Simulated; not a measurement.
## Geometry relaxation, with input and output: Eu$_{4}$F (part 1 of 3)

The run: geometry relaxation of Eu$_{4}$F (slab, 5 atoms in the cell). Method and program: DFT, PBE, plane waves, PAW, spin-polarised.

The input holds or restrains some coordinates. Figures and captions count atoms from 1; the log counts them from 0 in places.

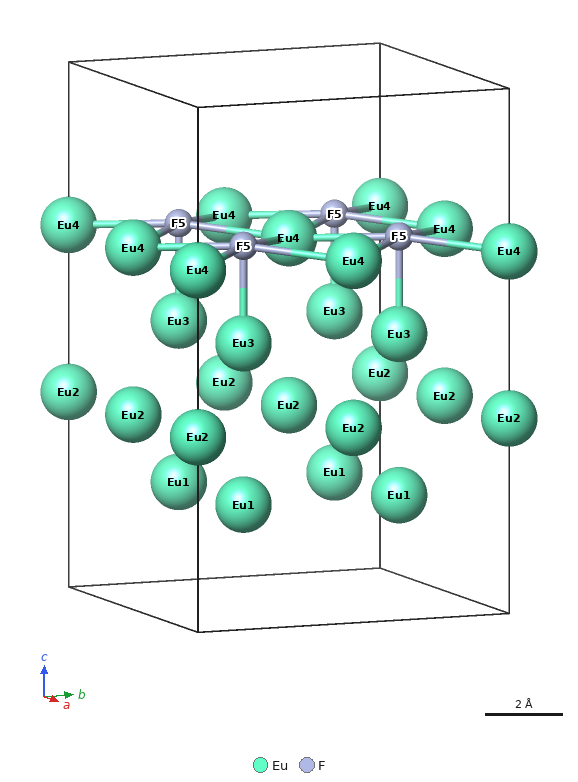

*The input geometry (ball-and-stick view of the 2 × 2 repeat of the cell, with the vacuum cut short, seen slightly off an axis; atoms are numbered from 1 in the order of the input).*

**Results in brief**

- outcome: converged under the restraints of the input
- electrons treated: 75
- free energy: −35875.1522 eV
- Fermi energy: 1.733 eV
- gap on the k-point mesh: none (metallic)
- net moment of the cell: 29.79 μB
- integrated absolute moment: 29.84 μB
- final volume: 491.82 Å³
- largest force (length of the vector) at the end, held atoms and coordinates included: 0.225 eV/Å
- hardware: 4 threads of Arm Neoverse V2, 24 GiB of memory available, shared host
- wall time: 3.7 min (CPU time 13 min)
- peak memory: 2.4 GiB

**Notes**

Settings chosen away from the usual ones: scf.initial_density.chi_scale set to 0.0; basis.ecutwfc set to 700 eV (from 420); scf.occupations.width removed; scf.occupations.method set to tetrahedron_uncorrected (from gaussian).

**The input**
```yaml
crystal:
  lattice:
    - [4.3850323288, 0.0, 0.0]
    - [0.0, 4.3850323288, 0.0]
    - [0.0, 0.0, 25.5775484932]
  atoms:
    - { symbol: Eu, position: [0.5, 0.5, 0.332322701], spin: 7.82 }
    - { symbol: Eu, position: [0.0, 0.0, 0.4180430414], spin: 7.79 }
    - { symbol: Eu, position: [0.5, 0.5, 0.4982521751], spin: 7.77 }
    - { symbol: Eu, position: [0.0, 0.0, 0.5897618697], spin: 7.82 }
    - { symbol: F, position: [0.5, 0.5, 0.5983631631], spin: 1.0 }
basis:
  ecutwfc: "700 eV"
kpoints:
  mp_grid: { grid: [7, 7, 1] }
hamiltonian:
  xc: pbe
scf:
  occupations: { method: tetrahedron_uncorrected }
  lower_state_search: "off"
  initial_density: { chi_scale: 0.0 }
output:
  forces: true
  eigenvalues: true
magnetization:
  spin_polarized: true
relax:
  adjacent_minimum: "off"
  f_tol: 0.02
  max_steps: 25
  constraints: [{ sites: [0, 1, 2, 3] }, { site: 4, fix: xy }]
efield:
  axis: 3
  dipole_correction: true
  ramp_width: 0.04
```

Command:
```bash
dft run input.yaml --threads 4 --pin off --max-ram 10240MiB --backend cpu --events-out ev --progress --plain --runs-dir out
```

**The program's output**
```
Warning: relax: with tetrahedron occupations the Hellmann–Feynman forces and the energy need not agree along the walk (scf.occupations.method in the input reference, under Limitations); prefer a smearing scheme for the relaxation and re-run the relaxed geometry with tetrahedron occupations for the final energies/DOS
band count auto-derived: 66 (N_el = 75.0; filled up to band 38; 65 by the electrons, moments and atoms)
Engine: dft, aarch64-unknown-linux-gnu
Pseudopotentials: kind: paw
Pseudopotential: Eu, paw, valence charge 17, recommended cutoff 420 eV (normal), Eu.paw
Pseudopotential: F, paw, valence charge 7, recommended cutoff 420 eV (normal), F.paw
Functional definition: PBE
  parameter kappa = 0.804
  parameter beta = 0.06672455060314922
  exchange = pbe_x(kappa = kappa, mu = beta*pi^2/3)
  correlation = pbe_c(beta = beta)
Crystal: 5 atoms, lattice volume = 491.818 Å³
Basis set: ecut = 700 eV, 20715 PW (Γ), exchange–correlation on 80×80×450 points (8 copies of the dense FFT grid, shifted against one another)
Bands: 66, of which v1, the nominal top of the filled ones, is band 38 counted from 1 (37 counted from 0)
Symmetry: 8 space group operations
k-points: 10 of 49
Non-local potential: Eu, projectors of the file, l = 0: 3, l = 1: 2, l = 2: 2, l = 3: 3
Non-local potential: F, projectors of the file, l = 0: 2, l = 1: 2, l = 2: 1
PAW form: soft (Blöchl's): semilocal exchange-correlation on the pseudo side does not see the compensation charge
PAW one-centre angular grid: Eu, 590 points (default); XC on 64 Gauss nodes
PAW one-centre angular grid: F, 110 points (default); XC on 64 Gauss nodes
Initial density: superposition of atomic densities (chi_scale 0, normalization cell)
Starting moments: Σ|m| = 32.2 μB on 5 of 5 sites
Initial wavefunctions: pseudopotential atomic-orbital guess
Functional: x = pbe(κ = 0.804, μ = 0.2195149727645171), c = pbe(β = 0.06672455060314922)
SCF iter   1: F=—  HF=-35869.812641 eV  |F-HF|=—  |Δ(HF+E_count)|=         —  Δρ=1.74e-1 (↑1.74e-1 ↓1.30e-1)  dr2=2.43e1  dr2_m=1.03e2  M=32.030 μB ∫|m|=32.077 μB  β_m=0.30  ethr=3.10e-3  p=-0.008 e·Å  D=-2.90e-3 V/Å  ΔV_dip=0.07 eV  dr2_dipole=7.79e-2  V_vac-E_F(+/−)=5.91/5.84 eV  ⟨swp⟩=7.0  Hψ=5370  notcnv=0  defer=12
efield: sawtooth ramp at fractional position 0.9453 (placed from the atoms, in the widest stretch of the axis that holds none; the zero of the levels goes with the place), width 0.0400; the density the first Hamiltonian is built on has a dipole p = -0.008 e·Å; the dipole correction subtracts the counter field D = -2.90e-3 V/Å, which shifts the + side's vacuum level by +0.07 eV against the − side's; the planar-averaged density in the ramp window peaks in size at 6.6e-7 e/Å³
preconditioner: auto → none  [metal: no gap  n_scr=60 (ndim 8)  ℏωp=12.2 eV  f_vac=0.566  sad-step TF]
SCF iter   2: F=—  HF=-35871.936865 eV  |F-HF|=—  |Δ(HF+E_count)|=    2.12e0  Δρ=1.12e-1 (↑1.12e-1 ↓9.19e-2)  dr2=1.08e1  dr2_m=4.64e1  M=31.655 μB ∫|m|=31.688 μB  β_m=0.30  ethr=3.10e-3  p=-0.008 e·Å  D=-2.90e-3 V/Å  ΔV_dip=0.07 eV  dr2_dipole=2.96e-2  V_vac-E_F(+/−)=5.60/5.52 eV  ⟨swp⟩=4.0  Hψ=3701  notcnv=0  defer=422  κ⁻¹=1.0e0(r=1)
SCF iter   3: F=—  HF=-35878.769071 eV  |F-HF|=—  |Δ(HF+E_count)|=    6.83e0  Δρ=2.29e-1 (↑2.29e-1 ↓6.79e-2)  dr2=6.34e2  dr2_m=5.48e1  M=26.237 μB ∫|m|=26.274 μB  β_m=0.30  ethr=3.10e-3  p=-0.053 e·Å  D=-1.96e-2 V/Å  ΔV_dip=0.50 eV  dr2_dipole=2.79e1  V_vac-E_F(+/−)=1.55/1.05 eV  ⟨swp⟩=8.2  Hψ=4716  notcnv=0  defer=151  κ⁻¹=4.2e-3(r=2)
SCF iter   4: F=—  HF=-35875.268124 eV  |F-HF|=—  |Δ(HF+E_count)|=    3.50e0  Δρ=1.46e-1 (↑1.46e-1 ↓7.05e-2)  dr2=2.49e2  dr2_m=3.44e1  M=28.840 μB ∫|m|=28.844 μB  β_m=0.30  ethr=3.10e-3  p=0.145 e·Å  D=5.33e-2 V/Å  ΔV_dip=-1.36 eV  dr2_dipole=3.83e1  V_vac-E_F(+/−)=1.80/3.17 eV  ⟨swp⟩=5.6  Hψ=3811  notcnv=0  defer=162  κ⁻¹=1.7e-3(r=3)
SCF iter   5: F=—  HF=-35874.401428 eV  |F-HF|=—  |Δ(HF+E_count)|=   8.67e-1  Δρ=8.02e-2 (↑8.02e-2 ↓5.88e-2)  dr2=8.43e0  dr2_m=2.16e1  M=30.974 μB ∫|m|=30.988 μB  β_m=0.30  ethr=3.10e-3  p=-0.107 e·Å  D=-3.95e-2 V/Å  ΔV_dip=1.01 eV  dr2_dipole=2.93e0  V_vac-E_F(+/−)=4.01/3.00 eV  ⟨swp⟩=5.5  Hψ=3866  notcnv=0  defer=154  κ⁻¹=1.5e-3(r=4)
SCF iter   6: F=—  HF=-35875.420232 eV  |F-HF|=—  |Δ(HF+E_count)|=    1.02e0  Δρ=7.68e-2 (↑7.68e-2 ↓4.09e-2)  dr2=6.78e1  dr2_m=1.26e1  M=29.565 μB ∫|m|=29.572 μB  β_m=0.30  ethr=3.10e-3  p=0.135 e·Å  D=4.95e-2 V/Å  ΔV_dip=-1.27 eV  dr2_dipole=1.82e1  V_vac-E_F(+/−)=2.66/3.93 eV  ⟨swp⟩=4.8  Hψ=2953  notcnv=0  defer=157  κ⁻¹=1.1e-3(r=5)
SCF iter   7: F=—  HF=-35875.225833 eV  |F-HF|=—  |Δ(HF+E_count)|=   1.94e-1  Δρ=5.17e-2 (↑5.17e-2 ↓3.09e-2)  dr2=3.14e0  dr2_m=7.65e0  M=30.636 μB ∫|m|=30.643 μB  β_m=0.30  ethr=3.10e-3  p=0.016 e·Å  D=5.85e-3 V/Å  ΔV_dip=-0.15 eV  dr2_dipole=2.92e-2  V_vac-E_F(+/−)=3.44/3.59 eV  ⟨swp⟩=3.7  Hψ=2534  notcnv=0  defer=177  κ⁻¹=1.2e-4(r=6)
SCF iter   8: F=—  HF=-35875.160730 eV  |F-HF|=—  |Δ(HF+E_count)|=   6.51e-2  Δρ=3.58e-2 (↑3.58e-2 ↓2.18e-2)  dr2=2.23e0  dr2_m=3.70e0  M=30.438 μB ∫|m|=30.447 μB  β_m=0.30  ethr=3.10e-3  p=-0.010 e·Å  D=-3.53e-3 V/Å  ΔV_dip=0.09 eV  dr2_dipole=3.19e-1  V_vac-E_F(+/−)=3.20/3.11 eV  ⟨swp⟩=3.9  Hψ=2635  notcnv=0  defer=136  κ⁻¹=5.1e-5(r=7)
SCF iter   9: F=—  HF=-35875.165064 eV  |F-HF|=—  |Δ(HF+E_count)|=   4.33e-3  Δρ=2.84e-2 (↑2.84e-2 ↓1.52e-2)  dr2=1.05e0  dr2_m=2.12e0  M=30.445 μB ∫|m|=30.454 μB  β_m=1.20  ethr=2.97e-3  p=0.020 e·Å  D=7.38e-3 V/Å  ΔV_dip=-0.19 eV  dr2_dipole=1.01e-2  V_vac-E_F(+/−)=2.76/2.95 eV  ⟨swp⟩=2.8  Hψ=2383  notcnv=0  defer=135
Mixer restart at iter 9: flushing history
spin-set hold released at iteration 9 (site moments contracting): the magnetisation degrees of freedom join the quasi-Newton model from the next iteration; the mixer history was flushed
SCF iter  10: F=—  HF=-35875.244647 eV  |F-HF|=—  |Δ(HF+E_count)|=   7.96e-2  Δρ=9.65e-2 (↑9.65e-2 ↓7.87e-3)  dr2=5.96e1  dr2_m=1.17e1  M=28.355 μB ∫|m|=28.362 μB  β_m=1.20  ethr=1.40e-3  p=0.090 e·Å  D=3.32e-2 V/Å  ΔV_dip=-0.85 eV  dr2_dipole=4.74e-1  V_vac-E_F(+/−)=1.48/2.33 eV  ⟨swp⟩=7.0  Hψ=4738  notcnv=0  defer=164  κ⁻¹=1.0e0(r=1)
SCF iter  11: F=—  HF=-35875.148935 eV  |F-HF|=—  |Δ(HF+E_count)|=   9.57e-2  Δρ=2.15e-2 (↑2.15e-2 ↓3.92e-3)  dr2=6.25e0  dr2_m=6.45e-1  M=29.814 μB ∫|m|=29.832 μB  β_m=1.20  ethr=1.40e-3  p=0.021 e·Å  D=7.64e-3 V/Å  ΔV_dip=-0.20 eV  dr2_dipole=7.54e-1  V_vac-E_F(+/−)=2.76/2.95 eV  ⟨swp⟩=4.8  Hψ=3899  notcnv=0  defer=162  κ⁻¹=2.4e-2(r=2)
SCF iter  12: F=—  HF=-35875.967476 eV  |F-HF|=—  |Δ(HF+E_count)|=   8.19e-1  Δρ=6.16e-2 (↑6.16e-2 ↓3.32e-3)  dr2=7.95e1  dr2_m=4.32e0  M=29.276 μB ∫|m|=29.284 μB  β_m=1.20  ethr=1.40e-3  p=-0.157 e·Å  D=-5.78e-2 V/Å  ΔV_dip=1.48 eV  dr2_dipole=2.87e1  V_vac-E_F(+/−)=3.39/1.91 eV  ⟨swp⟩=5.9  Hψ=3903  notcnv=0  defer=135  κ⁻¹=1.4e-2(r=3)
SCF iter  13: F=—  HF=-35875.218681 eV  |F-HF|=—  |Δ(HF+E_count)|=   7.49e-1  Δρ=1.55e-2 (↑1.55e-2 ↓1.74e-3)  dr2=1.22e0  dr2_m=3.03e-1  M=30.327 μB ∫|m|=30.337 μB  β_m=1.20  ethr=1.40e-3  p=-0.008 e·Å  D=-2.77e-3 V/Å  ΔV_dip=0.07 eV  dr2_dipole=1.06e-1  V_vac-E_F(+/−)=2.75/2.68 eV  ⟨swp⟩=4.4  Hψ=2829  notcnv=0  defer=153  κ⁻¹=1.6e-3(r=4)
SCF iter  14: F=—  HF=-35875.162911 eV  |F-HF|=—  |Δ(HF+E_count)|=   5.58e-2  Δρ=1.28e-2 (↑1.28e-2 ↓9.11e-4)  dr2=9.65e-1  dr2_m=1.86e-1  M=30.159 μB ∫|m|=30.174 μB  β_m=1.20  ethr=1.40e-3  p=0.016 e·Å  D=6.05e-3 V/Å  ΔV_dip=-0.15 eV  dr2_dipole=6.31e-4  V_vac-E_F(+/−)=2.73/2.88 eV  ⟨swp⟩=3.6  Hψ=2607  notcnv=0  defer=168  κ⁻¹=2.8e-4(r=5)
SCF iter  15: F=—  HF=-35875.141071 eV  |F-HF|=—  |Δ(HF+E_count)|=   2.18e-2  Δρ=1.10e-2 (↑1.10e-2 ↓8.10e-4)  dr2=7.12e-1  dr2_m=1.34e-1  M=30.052 μB ∫|m|=30.069 μB  β_m=1.20  ethr=1.29e-3  p=0.011 e·Å  D=4.11e-3 V/Å  ΔV_dip=-0.11 eV  dr2_dipole=1.17e-3  V_vac-E_F(+/−)=2.68/2.78 eV  ⟨swp⟩=3.6  Hψ=2225  notcnv=0  defer=153  κ⁻¹=7.9e-6(r=6)
SCF iter  16: F=—  HF=-35875.138157 eV  |F-HF|=—  |Δ(HF+E_count)|=   2.91e-3  Δρ=1.05e-2 (↑1.05e-2 ↓7.95e-4)  dr2=6.55e-1  dr2_m=1.22e-1  M=29.998 μB ∫|m|=30.018 μB  β_m=1.20  ethr=9.49e-4  p=0.010 e·Å  D=3.80e-3 V/Å  ΔV_dip=-0.10 eV  dr2_dipole=1.02e-3  V_vac-E_F(+/−)=2.67/2.77 eV  ⟨swp⟩=2.0  Hψ=1468  notcnv=0  defer=154  κ⁻¹=2.0e-6(r=7)
SCF iter  17: F=—  HF=-35875.130399 eV  |F-HF|=—  |Δ(HF+E_count)|=   7.76e-3  Δρ=8.07e-3 (↑8.07e-3 ↓5.85e-4)  dr2=4.38e-1  dr2_m=7.15e-2  M=29.837 μB ∫|m|=29.868 μB  β_m=1.20  ethr=8.73e-4  p=0.015 e·Å  D=5.41e-3 V/Å  ΔV_dip=-0.14 eV  dr2_dipole=1.09e-2  V_vac-E_F(+/−)=2.58/2.72 eV  ⟨swp⟩=3.6  Hψ=2121  notcnv=0  defer=153  κ⁻¹=1.9e-6(r=8)
SCF iter  18: F=—  HF=-35875.124837 eV  |F-HF|=—  |Δ(HF+E_count)|=   5.56e-3  Δρ=6.46e-3 (↑6.46e-3 ↓5.01e-4)  dr2=2.75e-1  dr2_m=4.52e-2  M=29.796 μB ∫|m|=29.831 μB  β_m=1.20  ethr=5.84e-4  p=0.016 e·Å  D=5.76e-3 V/Å  ΔV_dip=-0.15 eV  dr2_dipole=4.05e-3  V_vac-E_F(+/−)=2.57/2.72 eV  ⟨swp⟩=3.0  Hψ=1942  notcnv=0  defer=155  κ⁻¹=1.8e-6(r=8)
SCF iter  19: F=—  HF=-35875.116637 eV  |F-HF|=—  |Δ(HF+E_count)|=   8.20e-3  Δρ=2.29e-3 (↑2.29e-3 ↓3.86e-4)  dr2=3.96e-2  dr2_m=5.69e-3  M=29.736 μB ∫|m|=29.780 μB  β_m=1.20  ethr=3.66e-4  p=0.021 e·Å  D=7.74e-3 V/Å  ΔV_dip=-0.20 eV  dr2_dipole=3.50e-3  V_vac-E_F(+/−)=2.46/2.66 eV  ⟨swp⟩=4.3  Hψ=2691  notcnv=0  defer=159  κ⁻¹=7.5e-7(r=8)
SCF iter  20: F=—  HF=-35875.119544 eV  |F-HF|=—  |Δ(HF+E_count)|=   2.91e-3  Δρ=1.82e-3 (↑1.82e-3 ↓2.72e-4)  dr2=2.51e-2  dr2_m=3.87e-3  M=29.744 μB ∫|m|=29.786 μB  β_m=1.20  ethr=5.28e-5  p=0.026 e·Å  D=9.50e-3 V/Å  ΔV_dip=-0.24 eV  dr2_dipole=2.36e-3  V_vac-E_F(+/−)=2.39/2.63 eV  ⟨swp⟩=5.5  Hψ=3121  notcnv=0  defer=182  κ⁻¹=2.3e-6(r=8)
SCF iter  21: F=—  HF=-35875.120194 eV  |F-HF|=—  |Δ(HF+E_count)|=   6.50e-4  Δρ=2.92e-3 (↑2.92e-3 ↓1.94e-4)  dr2=5.60e-2  dr2_m=9.57e-3  M=29.839 μB ∫|m|=29.876 μB  β_m=1.20  ethr=3.34e-5  p=0.026 e·Å  D=9.68e-3 V/Å  ΔV_dip=-0.25 eV  dr2_dipole=2.73e-3  V_vac-E_F(+/−)=2.42/2.67 eV  ⟨swp⟩=5.6  Hψ=3498  notcnv=0  defer=174  κ⁻¹=1.4e-4(r=8)
SCF iter  22: F=—  HF=-35875.118645 eV  |F-HF|=—  |Δ(HF+E_count)|=   1.55e-3  Δρ=1.78e-3 (↑1.78e-3 ↓1.74e-4)  dr2=2.89e-2  dr2_m=3.78e-3  M=29.782 μB ∫|m|=29.824 μB  β_m=1.20  ethr=3.34e-5  p=0.023 e·Å  D=8.40e-3 V/Å  ΔV_dip=-0.21 eV  dr2_dipole=5.39e-3  V_vac-E_F(+/−)=2.39/2.61 eV  ⟨swp⟩=5.2  Hψ=3774  notcnv=0  defer=178  κ⁻¹=2.7e-4(r=8)
SCF iter  23: F=—  HF=-35875.117702 eV  |F-HF|=—  |Δ(HF+E_count)|=   9.43e-4  Δρ=9.29e-5 (↑9.29e-5 ↓8.01e-5)  dr2=1.41e-4  dr2_m=9.79e-6  M=29.790 μB ∫|m|=29.832 μB  β_m=1.20  ethr=3.34e-5  p=0.027 e·Å  D=1.00e-2 V/Å  ΔV_dip=-0.26 eV  dr2_dipole=1.18e-5  V_vac-E_F(+/−)=2.38/2.63 eV  ⟨swp⟩=4.0  Hψ=2160  notcnv=0  defer=184  κ⁻¹=2.6e-4(r=8)
SCF iter  24: F=—  HF=-35875.117542 eV  |F-HF|=—  |Δ(HF+E_count)|=   1.60e-4  Δρ=1.60e-4 (↑1.60e-4 ↓4.95e-5)  dr2=4.75e-4  dr2_m=2.45e-5  M=29.784 μB ∫|m|=29.827 μB  β_m=1.20  ethr=1.88e-7  p=0.026 e·Å  D=9.51e-3 V/Å  ΔV_dip=-0.24 eV  dr2_dipole=9.38e-5  V_vac-E_F(+/−)=2.38/2.62 eV  ⟨swp⟩=5.2  Hψ=3101  notcnv=0  defer=184  κ⁻¹=1.8e-4(r=8)
SCF iter  25: F=—  HF=-35875.117556 eV  |F-HF|=—  |Δ(HF+E_count)|=   1.38e-5  Δρ=4.60e-5 (↑4.60e-5 ↓3.46e-5)  dr2=3.96e-5  dr2_m=1.44e-6  M=29.781 μB ∫|m|=29.824 μB  β_m=1.20  ethr=1.88e-7  p=0.026 e·Å  D=9.69e-3 V/Å  ΔV_dip=-0.25 eV  dr2_dipole=1.02e-5  V_vac-E_F(+/−)=2.38/2.63 eV  ⟨swp⟩=4.5  Hψ=2484  notcnv=0  defer=181  κ⁻¹=4.1e-5(r=8)
SCF iter  26: F=—  HF=-35875.117582 eV  |F-HF|=—  |Δ(HF+E_count)|=   2.67e-5  Δρ=1.12e-4 (↑1.12e-4 ↓1.92e-5)  dr2=6.54e-5  dr2_m=1.38e-5  M=29.784 μB ∫|m|=29.826 μB  β_m=1.20  ethr=5.28e-8  p=0.026 e·Å  D=9.64e-3 V/Å  ΔV_dip=-0.25 eV  dr2_dipole=1.43e-8  V_vac-E_F(+/−)=2.38/2.63 eV  ⟨swp⟩=5.0  Hψ=2782  notcnv=0  defer=178  κ⁻¹=2.2e-5(r=8)
SCF iter  27: F=—  HF=-35875.117577 eV  |F-HF|=—  |Δ(HF+E_count)|=   5.36e-6  Δρ=2.48e-5 (↑2.48e-5 ↓1.25e-5)  dr2=4.79e-6  dr2_m=5.75e-7  M=29.783 μB ∫|m|=29.826 μB  β_m=1.20  ethr=1.33e-8  p=0.026 e·Å  D=9.68e-3 V/Å  ΔV_dip=-0.25 eV  dr2_dipole=7.27e-9  V_vac-E_F(+/−)=2.38/2.63 eV  ⟨swp⟩=3.0  Hψ=5333  notcnv=0  κ⁻¹=5.0e-6(r=8)
SCF iter  28: F=-35875.117587 eV  HF=-35875.117584 eV  |F-HF|=2.83e-6  |Δ(HF+E_count)|=   6.89e-6  Δρ=9.55e-6 (↑9.55e-6 ↓6.69e-6)  dr2=6.48e-7  dr2_m=4.97e-8  M=29.783 μB ∫|m|=29.826 μB  ethr=6.38e-9  p=0.026 e·Å  D=9.67e-3 V/Å  ΔV_dip=-0.25 eV  dr2_dipole=9.45e-9  V_vac-E_F(+/−)=2.38/2.63 eV  ⟨swp⟩=3.5  Hψ=3026  notcnv=0
SCF 1 converged in 28 iterations: F = -35875.117587 eV  dr2 = 6.48e-7
  greatest PAW one-centre occupation: 1.003 electrons in one spin orbital (limit 2), on the Eu atom at site 0 (counted from 0), in its partial waves of l = 0
```
